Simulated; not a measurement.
## linear Bi chain: one bond drawn out

Aim: how does the conductance of a linear Bi chain fall as one bond is opened?

Program: an electronic-structure code. Level of theory: DFT PBEsol, plane waves, PAW; relaxation of a chain's period, in the first sound run; inputs show where later runs differ. Results are calculated unless marked as measured.

## Step 1: Starting point

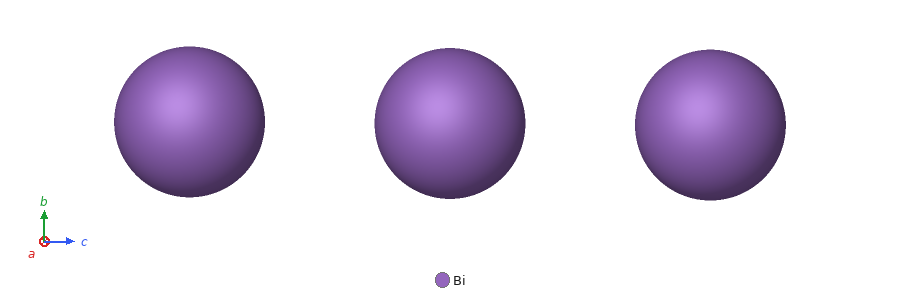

Start, viewed from the side, with the c axis across the page; bismuth purple. 1×1×2 cells are drawn. Some periodic images of atoms are drawn too.

The cell holds 1 atom: 1 Bi. Its edges and angles: a = 7.500 Å, b = 7.500 Å, c = 2.753 Å, α = 90.0°, β = 90.0°, γ = 90.0°. Vacuum lies along a and b. The structure's axis is c.

Coordinates:

```cif
data_structure
_symmetry_space_group_name_H-M 'P 1'
_symmetry_Int_Tables_number 1
_cell_length_a 7.5000
_cell_length_b 7.5000
_cell_length_c 2.7528
_cell_angle_alpha 90.000
_cell_angle_beta 90.000
_cell_angle_gamma 90.000
_cell_volume 154.84
loop_
_atom_site_label
_atom_site_type_symbol
_atom_site_fract_x
_atom_site_fract_y
_atom_site_fract_z
_atom_site_occupancy
Bi1 Bi 0.50000 0.50000 0.00000 1
```

## Step 2: Relaxation of atoms and period

Band widths follow the bond lengths, so the chain is relaxed first. The atoms and the third cell vector are free; the box across stays fixed as vacuum. Moments are seeded so that a magnetic state can form if it lies lower. A Fermi-Dirac smearing is set since the result may be a metal. The pressure printed is a third of the stress's trace over the whole box, vacuum included; only the stress along the axis is relaxed.

The input, input.yaml:

```yaml
crystal:
  lattice:
    - [7.5, 0.0, 0.0]
    - [0.0, 7.5, 0.0]
    - [0.0, 0.0, 2.7528]
  atoms:
    - { symbol: Bi, position: [0.5, 0.5, 0.0], spin: 0.5 }
magnetization:
  spin_polarized: true
kpoints:
  mp_grid: { grid: [1, 1, 30] }
scf:
  occupations: { method: fermi_dirac, width: 0.05 }
hamiltonian:
  xc: pbesol
relax:
  cell: { fix: [a, b, alpha, beta, gamma] }
  max_steps: 60
```

Command:

```
dft run input.yaml --threads 4 --pin off --max-ram 8192MiB --backend cpu --events-out ev --progress --plain --runs-dir out
```

Numbers of over 12 decimals in the logs are rounded to 6 here.

The program printed:

```text
Engine: dft, aarch64-unknown-linux-gnu
Pseudopotentials: kind: paw
Pseudopotential: Bi, paw, valence charge 15, recommended cutoff 420 eV (normal), Bi.paw
Functional definition: PBEsol
  exchange = pbesol_x
  correlation = pbesol_c
Crystal: 1 atoms, lattice volume = 154.845 Å³
Basis set: ecut = 420 eV, 3089 PW (Γ), exchange–correlation on 108×108×40 points (8 copies of the dense FFT grid, shifted against one another)
Bands: 12, of which v1, the nominal top of the filled ones, is band 8 counted from 1 (7 counted from 0)
Symmetry: 16 space group operations
Space group: P4/mmm (ITA 123), of the structure as read, at distance tolerance 5.4e-5 Å
Magnetic group: BNS 123.339 (UNI 999), of the structure as read, at distance tolerance 5.4e-5 Å
k-points: 16 of 30
Non-local potential: Bi, projectors of the file, l = 0: 2, l = 1: 2, l = 2: 2, l = 3: 2
PAW form: soft (Blöchl's): semilocal exchange-correlation on the pseudo side does not see the compensation charge
PAW frozen core: Bi, regenerated for the run's functional, and the local potential with it (the file was generated under x = pbe(κ = 0.804, μ = 0.219515), c = pbe(β = 0.066725))
PAW one-centre angular grid: Bi, 590 points (default); XC on 64 Gauss nodes
Initial density: superposition of atomic densities (neutral atoms: chi_scale 0, normalization atom)
Starting moments: Σ|m| = 0.5 μB on 1 of 1 site
Initial wavefunctions: pseudopotential atomic-orbital guess
Functional: x = pbesol(κ = 0.804, μ = 0.123457), c = pbesol(β = 0.046)
iter 1 solved again at ethr=6.26e-4 eV; its pass at ethr=3.10e-3 eV (dr2=9.39e-2 eV) is discarded
SCF iter   1: F=—  HF=-12240.643034 eV  |F-HF|=—  |Δ(HF+E_count)|=         —  Δρ=9.39e-3 (↑9.39e-3 ↓8.11e-3)  dr2=9.64e-2  dr2_m=9.77e-2  M=0.019 μB ∫|m|=0.021 μB  β_m=0.30  ethr=6.26e-4  ⟨swp⟩=1.2  Hψ=3259  notcnv=0
preconditioner: auto → none  [insulator: Δε(μ)=0.253 eV  Ē_g=7.279 eV  σ=0.050 eV  W_gap=0.85  n_scr=12 (ndim 8)  ℏωp=5.6 eV  f_vac=0.612  D(μ)=0.40/eV (n_scr^D=0)  ε∞_Penn≈1.6]
SCF iter   2: F=—  HF=-12240.629760 eV  |F-HF|=—  |Δ(HF+E_count)|=   1.33e-2  Δρ=6.50e-3 (↑6.50e-3 ↓5.67e-3)  dr2=3.42e-2  dr2_m=4.86e-2  M=0.012 μB ∫|m|=0.014 μB  β_m=0.30  ethr=6.26e-4  ⟨swp⟩=2.0  Hψ=480  notcnv=0
SCF iter   3: F=—  HF=-12240.623241 eV  |F-HF|=—  |Δ(HF+E_count)|=   6.52e-3  Δρ=4.16e-3 (↑4.16e-3 ↓4.11e-3)  dr2=5.16e-4  dr2_m=2.41e-2  M=0.008 μB ∫|m|=0.010 μB  β_m=0.30  ethr=2.28e-4  ⟨swp⟩=2.9  Hψ=651  notcnv=0
SCF iter   4: F=—  HF=-12240.626789 eV  |F-HF|=—  |Δ(HF+E_count)|=   3.55e-3  Δρ=2.92e-3 (↑2.90e-3 ↓2.92e-3)  dr2=1.01e-4  dr2_m=1.20e-2  M=0.006 μB ∫|m|=0.007 μB  β_m=0.30  ethr=3.44e-6  ⟨swp⟩=2.3  Hψ=628  notcnv=0
SCF iter   5: F=—  HF=-12240.628563 eV  |F-HF|=—  |Δ(HF+E_count)|=   1.77e-3  Δρ=2.06e-3 (↑2.03e-3 ↓2.06e-3)  dr2=4.37e-6  dr2_m=5.94e-3  M=0.004 μB ∫|m|=0.005 μB  β_m=0.30  ethr=6.75e-7  ⟨swp⟩=2.0  Hψ=565  notcnv=0
SCF iter   6: F=—  HF=-12240.629434 eV  |F-HF|=—  |Δ(HF+E_count)|=   8.71e-4  Δρ=1.44e-3 (↑1.44e-3 ↓1.44e-3)  dr2=3.38e-7  dr2_m=2.94e-3  M=0.003 μB ∫|m|=0.004 μB  β_m=0.30  ethr=2.91e-8  ⟨swp⟩=2.8  Hψ=677  notcnv=0
SCF iter   7: F=—  HF=-12240.629872 eV  |F-HF|=—  |Δ(HF+E_count)|=   4.38e-4  Δρ=1.02e-3 (↑1.02e-3 ↓1.01e-3)  dr2=4.07e-8  dr2_m=1.46e-3  M=0.002 μB ∫|m|=0.003 μB  β_m=0.30  ethr=2.25e-9  ⟨swp⟩=2.9  Hψ=683  notcnv=0
Mixer restart at iter 7: flushing history
spin-set hold released at iteration 7 (site moments contracting): the magnetisation degrees of freedom join the quasi-Newton model from the next iteration; the mixer history was flushed
SCF iter   8: F=—  HF=-12240.630092 eV  |F-HF|=—  |Δ(HF+E_count)|=   2.20e-4  Δρ=7.15e-4 (↑7.15e-4 ↓7.14e-4)  dr2=1.65e-8  dr2_m=7.24e-4  M=0.002 μB ∫|m|=0.002 μB  β_m=0.65  ethr=2.71e-10  ⟨swp⟩=3.6  Hψ=748  notcnv=0
SCF iter   9: F=—  HF=-12240.630315 eV  |F-HF|=—  |Δ(HF+E_count)|=   2.23e-4  Δρ=7.92e-6 (↑7.85e-6 ↓7.92e-6)  dr2=8.35e-10  dr2_m=8.82e-8  M=0.000 μB ∫|m|=0.000 μB  β_m=0.82  ethr=1.10e-10  ⟨swp⟩=4.7  Hψ=996  notcnv=0
SCF iter  10: F=—  HF=-12240.630317 eV  |F-HF|=—  |Δ(HF+E_count)|=   2.22e-6  Δρ=2.44e-6 (↑2.44e-6 ↓2.28e-6)  dr2=2.41e-10  dr2_m=7.87e-9  M=0.000 μB ∫|m|=0.000 μB  β_m=0.91  ethr=5.56e-12  ⟨swp⟩=4.6  Hψ=1114  notcnv=0
SCF iter  11: F=—  HF=-12240.630317 eV  |F-HF|=—  |Δ(HF+E_count)|=   1.54e-8  Δρ=3.08e-7 (↑2.54e-7 ↓3.08e-7)  dr2=5.47e-10  dr2_m=1.60e-11  M=0.000 μB ∫|m|=0.000 μB  β_m=0.77  ethr=1.61e-12  ⟨swp⟩=4.1  Hψ=1045  notcnv=0
SCF iter  12: F=-12240.630317 eV  HF=-12240.630317 eV  |F-HF|=1.82e-12  |Δ(HF+E_count)|=  2.33e-10  Δρ=6.14e-8 (↑6.14e-8 ↓5.87e-8)  dr2=3.78e-12  dr2_m=4.46e-12  M=0.000 μB ∫|m|=0.000 μB  ethr=1.61e-12  ⟨swp⟩=2.9  Hψ=820  notcnv=0
WARN: the starting moments were not kept: the SCF closed with an absolute magnetisation of 1.5e-6 μB, where they sum to 0.5 μB in size (1 site). That is at most 0.1 of that sum. Measured as dr2_m measures the in/out step, that magnetisation stands 2.4e-13 eV from none, at or under the dr2_threshold of 1.0e-7 eV: it is no larger than a step whose dr2_m would equal this threshold. The system may hold no moment; this SC [...]
SCF 1 converged in 12 iterations: F = -12240.630317 eV  dr2 = 3.78e-12
  greatest PAW one-centre occupation: 0.988 electrons in one spin orbital (limit 2), on the Bi atom at site 0 (counted from 0), in its partial waves of l = 2
relax step   1: F+E_penalty+E_count = -12240.63031746 eV  Δ(F+E_penalty+E_count) = +0.000e0 eV  max|allowed force component| = 0.000e0 eV/Å  Δτ_max = 0.0000 Å  P = +0.828 GPa  Ω = 154.845 Å³  fix = [a, b, alpha, beta, gamma]  reactions: a +0.255, b +0.255 GPa  (12 SCF iters, dr2 threshold 1.00e-7 eV, accepted)
Crystal: 1 atoms, lattice volume = 160.128 Å³
Basis set: ecut = 420 eV, 3145 PW (Γ), exchange–correlation on 108×108×40 points (8 copies of the dense FFT grid, shifted against one another)
Initial density: handed on by an earlier stage of this run
Starting moments: Σ|m| = 0.5 μB on 1 of 1 site; this step starts from the density that it was given
Initial wavefunctions: those handed on with the density
iter 1 solved again at ethr=2.20e-5 eV; its pass at ethr=3.10e-3 eV (dr2=3.30e-3 eV) is discarded
SCF iter   1: F=—  HF=-12240.650570 eV  |F-HF|=—  |Δ(HF+E_count)|=         —  Δρ=6.57e-4 (↑4.90e-4 ↓6.57e-4)  dr2=3.76e-3  dr2_m=8.71e-5  M=-0.001 μB ∫|m|=0.002 μB  β_m=0.30  ethr=2.20e-5  ⟨swp⟩=2.5  Hψ=3387  notcnv=0
preconditioner: auto → none  [insulator: Δε(μ)=0.340 eV  Ē_g=7.171 eV  σ=0.050 eV  W_gap=0.93  n_scr=12 (ndim 8)  ℏωp=5.6 eV  f_vac=0.632  D(μ)=0.36/eV (n_scr^D=0)  ε∞_Penn≈1.6]
[...]
SCF iter   2: F=—  HF=-12240.652079 eV  |F-HF|=—  |Δ(HF+E_count)|=   3.84e-5  Δρ=8.03e-5 (↑6.46e-5 ↓8.03e-5)  dr2=4.30e-5  dr2_m=2.47e-6  M=0.000 μB ∫|m|=0.000 μB  β_m=0.50  ethr=8.97e-7  ⟨swp⟩=1.2  Hψ=398  notcnv=0
SCF iter   3: F=—  HF=-12240.652068 eV  |F-HF|=—  |Δ(HF+E_count)|=   1.15e-5  Δρ=1.41e-5 (↑1.41e-5 ↓9.70e-6)  dr2=1.48e-7  dr2_m=1.60e-7  M=0.000 μB ∫|m|=0.000 μB  β_m=0.57  ethr=2.87e-7  ⟨swp⟩=2.0  Hψ=473  notcnv=0
iter 4 did not close the SCF: its close was put off for a magnetic moment that had not settled (scf_convergence_deferred on its scf_iter line)
SCF iter   4: F=-12240.652068 eV  HF=-12240.652068 eV  |F-HF|=1.62e-8  |Δ(HF+E_count)|=   2.49e-7  Δρ=5.12e-6 (↑5.12e-6 ↓2.56e-6)  dr2=2.01e-8  dr2_m=1.75e-8  M=0.000 μB ∫|m|=0.000 μB  β_m=0.68  ethr=6.67e-10  ⟨swp⟩=4.7  Hψ=1332  notcnv=0
iter 5 did not close the SCF: its close was put off for a magnetic moment that had not settled (scf_convergence_deferred on its scf_iter line)
SCF iter   5: F=-12240.652068 eV  HF=-12240.652068 eV  |F-HF|=5.28e-11  |Δ(HF+E_count)|=   2.06e-8  Δρ=3.84e-7 (↑3.15e-7 ↓3.84e-7)  dr2=1.52e-10  dr2_m=1.49e-10  M=0.000 μB ∫|m|=0.000 μB  β_m=0.77  ethr=1.34e-10  ⟨swp⟩=2.1  Hψ=1300  notcnv=0
SCF iter   6: F=-12240.652068 eV  HF=-12240.652068 eV  |F-HF|=7.28e-12  |Δ(HF+E_count)|=  8.37e-11  Δρ=1.00e-7 (↑1.00e-7 ↓6.60e-8)  dr2=5.21e-12  dr2_m=9.64e-12  M=-0.000 μB ∫|m|=0.000 μB  ethr=1.02e-12  ⟨swp⟩=1.0  Hψ=1132  notcnv=0
the starting moments were not kept: the SCF closed with an absolute magnetisation of 1.2e-6 μB, where they sum to 0.5 μB in size (1 site). That is at most 0.1 of that sum. Measured as dr2_m measures the in/out step, that magnetisation stands 1.9e-13 eV from none, at or under the dr2_threshold of 1.0e-7 eV: it is no larger than a step whose dr2_m would equal this threshold.
SCF 3 converged in 6 iterations: F = -12240.652068 eV  dr2 = 5.21e-12
relax step   3: F+E_penalty+E_count = -12240.65206786 eV  Δ(F+E_penalty+E_count) = -3.075e-3 eV  max|allowed force component| = 0.000e0 eV/Å  Δτ_max = 0.0000 Å  P = +0.133 GPa  Ω = 158.852 Å³  energy of the carried Pulay correction = -1.977e-4 eV  fix = [a, b, alpha, beta, gamma]  reactions: a +0.256, b +0.256 GPa  (6 SCF iters, dr2 threshold 1.00e-7 eV, accepted)
[...]
relax step   4: F+E_penalty+E_count = -12240.65216972 eV  Δ(F+E_penalty+E_count) = -1.019e-4 eV  max|allowed force component| = 0.000e0 eV/Å  Δτ_max = 0.0000 Å  P = +0.170 GPa  Ω = 158.605 Å³  energy of the carried Pulay correction = -1.857e-4 eV  fix = [a, b, alpha, beta, gamma]  reactions: a +0.256, b +0.256 GPa  (5 SCF iters, dr2 threshold 3.19e-8 eV, accepted)
Initial wavefunctions: pseudopotential atomic-orbital guess (no wavefunctions were taken with the density)
iter 1 solved again at ethr=1.57e-7 eV; its pass at ethr=3.10e-3 eV (dr2=2.35e-5 eV) is discarded
SCF iter   1: F=—  HF=-12240.651094 eV  |F-HF|=—  |Δ(HF+E_count)|=         —  Δρ=4.85e-5 (↑4.85e-5 ↓4.85e-5)  dr2=4.14e-7  dr2_m=6.22e-12  M=0.000 μB ∫|m|=0.000 μB  β_m=0.30  ethr=1.57e-7  ⟨swp⟩=3.8  Hψ=3894  notcnv=0
preconditioner: auto → none  [insulator: Δε(μ)=0.356 eV  Ē_g=7.251 eV  σ=0.050 eV  W_gap=0.94  n_scr=12 (ndim 8)  ℏωp=5.6 eV  f_vac=0.630  D(μ)=0.30/eV (n_scr^D=0)  ε∞_Penn≈1.6]
SCF iter   2: F=—  HF=-12240.651652 eV  |F-HF|=—  |Δ(HF+E_count)|=   5.58e-4  Δρ=3.39e-5 (↑3.39e-5 ↓3.39e-5)  dr2=1.90e-7  dr2_m=3.20e-12  M=-0.000 μB ∫|m|=0.000 μB  β_m=0.60  ethr=2.76e-9  ⟨swp⟩=2.7  Hψ=538  notcnv=0
SCF iter   3: F=—  HF=-12240.652305 eV  |F-HF|=—  |Δ(HF+E_count)|=   6.54e-4  Δρ=2.66e-6 (↑2.66e-6 ↓2.66e-6)  dr2=3.96e-9  dr2_m=7.96e-14  M=-0.000 μB ∫|m|=0.000 μB  β_m=0.59  ethr=1.27e-9  ⟨swp⟩=2.6  Hψ=544  notcnv=0
SCF iter   4: F=—  HF=-12240.652308 eV  |F-HF|=—  |Δ(HF+E_count)|=   2.78e-6  Δρ=3.92e-7 (↑3.92e-7 ↓3.91e-7)  dr2=2.69e-10  dr2_m=1.16e-14  M=-0.000 μB ∫|m|=0.000 μB  β_m=0.67  ethr=2.64e-11  ⟨swp⟩=3.0  Hψ=556  notcnv=0
SCF iter   5: F=—  HF=-12240.652326 eV  |F-HF|=—  |Δ(HF+E_count)|=   1.76e-5  Δρ=1.16e-7 (↑1.16e-7 ↓1.16e-7)  dr2=1.88e-10  dr2_m=1.20e-15  M=-0.000 μB ∫|m|=0.000 μB  β_m=0.70  ethr=1.79e-12  ⟨swp⟩=3.7  Hψ=756  notcnv=0
SCF iter   6: F=-12240.652326 eV  HF=-12240.652326 eV  |F-HF|=3.82e-11  |Δ(HF+E_count)|=   2.98e-9  Δρ=2.35e-8 (↑2.33e-8 ↓2.35e-8)  dr2=5.36e-12  dr2_m=7.29e-17  M=-0.000 μB ∫|m|=0.000 μB  ethr=1.00e-12  ⟨swp⟩=4.8  Hψ=1752  notcnv=0
the starting moments were not kept: the SCF closed with an absolute magnetisation of 4.7e-9 μB, where they sum to 0.5 μB in size (1 site). That is at most 0.1 of that sum. Measured as dr2_m measures the in/out step, that magnetisation stands 2.0e-18 eV from none, at or under the dr2_threshold of 1.0e-11 eV: it is no larger than a step whose dr2_m would equal this threshold.
SCF 5 converged in 6 iterations: F = -12240.652326 eV  dr2 = 5.36e-12
relax step   5: F+E_penalty+E_count = -12240.65232586 eV  Δ(F+E_penalty+E_count) = -1.561e-4 eV  max|allowed force component| = 0.000e0 eV/Å  Δτ_max = 0.0000 Å  P = +0.168 GPa  Ω = 158.605 Å³  fix = [a, b, alpha, beta, gamma]  reactions: a +0.256, b +0.256 GPa  stress off target by 6.30e-3 GPa on what of the cell is left free  SCF on the basis re-selected at this cell (its energy is not comparable with the rows above)  (6 SCF iters)
basis re-selected at this cell: Δ(F+E_penalty+E_count) = -1.561e-4 eV, ΔP = -0.001 GPa vs the last step (what re-selecting the basis moved, of the pressure what is left beyond the Pulay correction that the steps carried, after the strain that the cell walked since its last selection, with what the two solves' SCF thresholds leave and, on support functions, any second-order correction that the steps lacked; it is no measure of the basis error at this ecutwfc). This SCF's stress stands 6.30e-3 GPa from its target on what of the cell is left free (relax.cell.stress_tol is 5.00e-2 GPa) and its largest allowed force component is 0.00e0 eV/Å (relax.f_tol is 1.00e-2 eV/Å): [rest of the remark cut]
SCF converged after 6 iterations
Magnetization: -0.0000 μB (7.5000 up, 7.5000 down)
Absolute magnetization: 0.0000 μB (∫|ρ↑−ρ↓|, with the PAW one-centre terms)
Spin contamination: 0.0000 ħ² per cell (⟨S²⟩ above its minimum at these occupations)
Per-site moments (μB) at R_I (Å): [(-2.359637439560583e-10, 1.163106)]
Free energy (F): -12240.652326 eV
Harris-Foulkes:  -12240.652326 eV  (|F-HF|=3.82e-11)
Internal energy: -12240.648729 eV  (E = F + TS)
E sigma→0 (E₀):  -12240.650527 eV
Entropy (-TS):   -0.003597 eV (-3.597 meV/atom)
Fermi energy:    -1.426812 eV
--- Per-component energies (eV) ---
  E_band       = -272.155777
  E_kinetic    = 302.357981
  E_local      = -3155.664254  (includes V_loc(G=0)·N_el)
  E_nonlocal   = 561.235174
  E_hartree    = 1224.640464
  E_xc         = -148.682504
  E_vxc        = -142.023660  (∫ρ·V_xc dr)
  E_paw        = -10509.649848  (= ΣΔE_a)
  E_vpaw       = -287.341572  (= ΣTr[D̂ρ^β])
  E_aug_tail   = -0.000466  (compensation charges beyond the density's cutoff)
  E_ewald      = -514.975029
  E_core_change = 0.089752  (= ΣΔE_core)
  E_smearing   = -0.003597  (= −TS)
  E_closure    = 0.000000  (closes the sum)
  Σ components = -12240.652326   (vs F -12240.652326, Δ=0.00e0)
--- Forces (eV/Å), atoms counted from 1 ---
  atom   1  Bi     0.00000000     0.00000000     0.00000000
  max |Σ_I F_I| component: 2.02e-28 eV/Å
--- Stress (GPa, compression-positive) ---
        0.255668       0.000000       0.000000
        0.000000       0.255668       0.000000
        0.000000       0.000000      -0.006299
  P = ⅓ Tr σ = 0.1683 GPa (1.683 kbar)
--- Relaxed structure (4 steps of the walk, 4 accepted, 1 SCFs on fresh bases) ---
  F+E_penalty+E_count = -12240.65232586 eV   max|allowed force component| = 0.000e0 eV/Å   (the final SCF, on the basis selected at the relaxed cell)
  cell:  # Å, volume = 158.6054 Å³
    - [7.5, 0.0, 0.0]
    - [0.0, 7.5, 0.0]
    - [0.0, 0.0, 2.819652]
  atoms:
    - { symbol: Bi, position: [0.5, 0.5, 0.0] }
```

Run time: 5.2 s. Hardware: 4 threads of Arm Neoverse V2, shared host; peak memory 0.4 GiB.

Step by step:

| step | energy less that of the first step (eV) | largest force component (eV/Å) | pressure (GPa) | volume (Å³) |
| --- | --- | --- | --- | --- |
| 1 | 0.0000 | 0.0000 | 0.83 | 154.84 |
| 2 | -0.0187 | 0.0000 | -0.04 | 160.13 |
| 3 | -0.0218 | 0.0000 | 0.13 | 158.85 |
| 4 | -0.0219 | 0.0000 | 0.17 | 158.61 |
| 5* | -0.0220 | 0.0000 | 0.17 | 158.61 |

Relaxation steps marked * repeat the geometry before them on a plane-wave basis chosen anew for their cell, so energy and pressure can jump there.

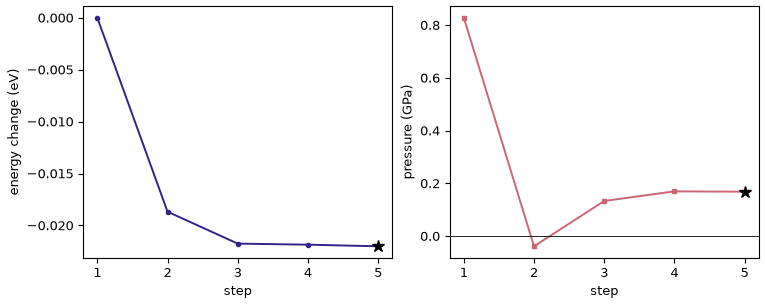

Energy and pressure along the relaxation. Stars mark steps on a basis chosen anew.

| cell as run | before | after | change |
| --- | --- | --- | --- |
| c (Å) | 2.753 | 2.820 | +2.4 % |

The relaxed structure:

```xyz
1
Lattice="7.5000 0.0000 0.0000 0.0000 7.5000 0.0000 0.0000 0.0000 2.8197" Properties=species:S:1:pos:R:3
Bi    3.7500    3.7500    0.0000
```

Numbers from this step:

```yaml
energy_at_zero_smearing: -12240.6505 eV
cell_length_along_the_wire: 2.820 Å
```

The cell's length comes to 2.820 Å with no moment.

(Part 1 of 4 ends here.)

[Logs are printed without paths, hosts, clocks, repeated set-up lines and the standing remarks that a program may print on its own settings, such as how far it seeks lower states.]

[Hosts, paths, dates, database ids (printed as entryN), source tags and the programs' standing remarks are cut or masked in the printed files.]
